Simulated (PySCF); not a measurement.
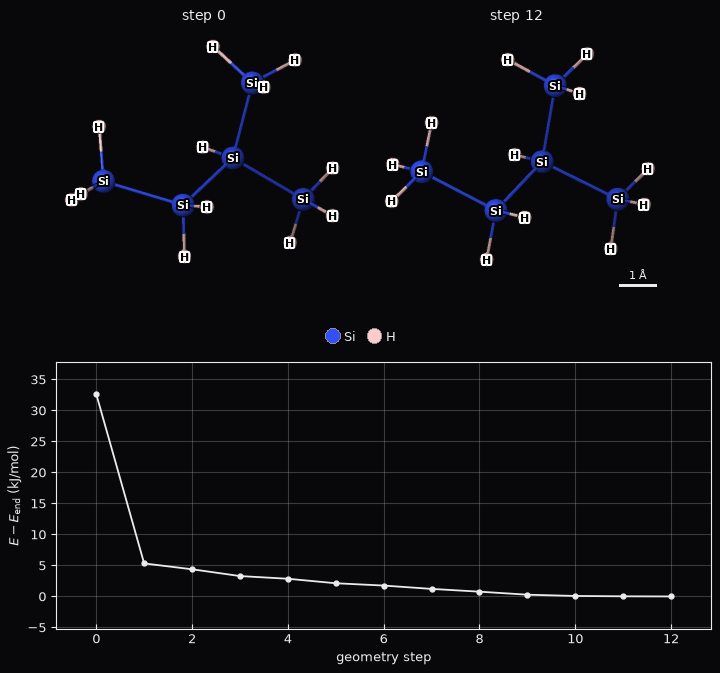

First and last geometry of a relaxation of Si$_{5}$H$_{12}$, with the history of the run. Style: ball-and-stick. Shown at a tilt.

The start comes from GFN2-xTB. Its atoms were then displaced at random by about 0.01 Å.

Level of theory: PySCF 2.14.0, density-fitted response routines, PBE0-D3(BJ)/def2-SVP geometry optimisation, gas phase. 

Read the history and describe the run.

It converged. The energy falls by 32.6 kJ/mol in 12 geometry steps. The atom that moves furthest after the best rigid fit is an H atom (1.01 Å). By element the largest moves are H 1.01 Å, Si 0.33 Å. Some distances before and after: Si–Si 2.286 → 2.345 Å, H–Si 1.439 → 1.496 Å, Si–Si 2.379 → 2.344 Å, H–Si 1.466 → 1.499 Å. Among the angles between lasting bonds that change: Si–Si–Si 117.5° → 110.0°, H–Si–H 102.5° → 108.6°, Si–Si–Si 114.5° → 109.6°. Among other motions, groups turn about Si–Si by about 25°, Si–Si by about 20°.

Cost: the PBE0-D3(BJ)/def2-SVP geometry optimisation behind this (17 atoms in its input) took 4.8 min (wall time) on one thread of Intel Xeon at 2.5 GHz, with a peak memory of 0.61 GiB. The host was shared, so the time is rough.
